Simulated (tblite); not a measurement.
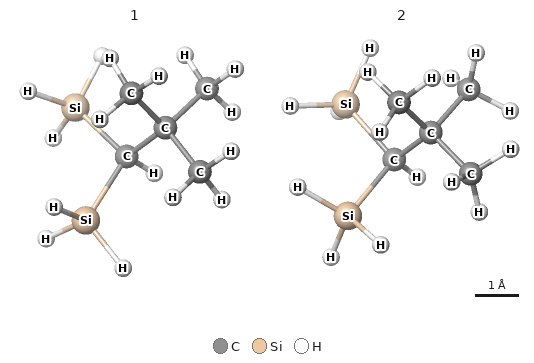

Two geometries of C₅H₁₆Si₂, drawn at one scale. One is the start of a relaxation, the other its converged end. The picture is a ball-and-stick view, seen at a tilt.

Level of theory: GFN2-xTB geometry optimisation, gas phase (tblite 0.8.0). 

**Which geometry has the lower energy?**

Structure 1 is the relaxed one. The largest moves after the best rigid fit, 1.00 Å, are those of H atoms. By element the largest moves are H 1.00 Å, C 0.22 Å, Si 0.16 Å. Some distances before and after: C–H 1.135 → 1.089 Å, C–C 1.498 → 1.542 Å, C–Si 1.887 → 1.911 Å, H–Si 1.484 → 1.464 Å. Bond angles that change, for instance: C–C–H 114.6° → 106.2°, C–C–Si 108.7° → 115.4°, C–C–H 105.1° → 110.9°. Among other motions, groups turn about C–Si by about 40°, C–C by about 40°, C–Si by about 30°. Over 133 geometry steps the energy falls by 86.3 kJ/mol. Cost: 1.3 s on 1 thread of Arm Neoverse V1, with other jobs on the host.
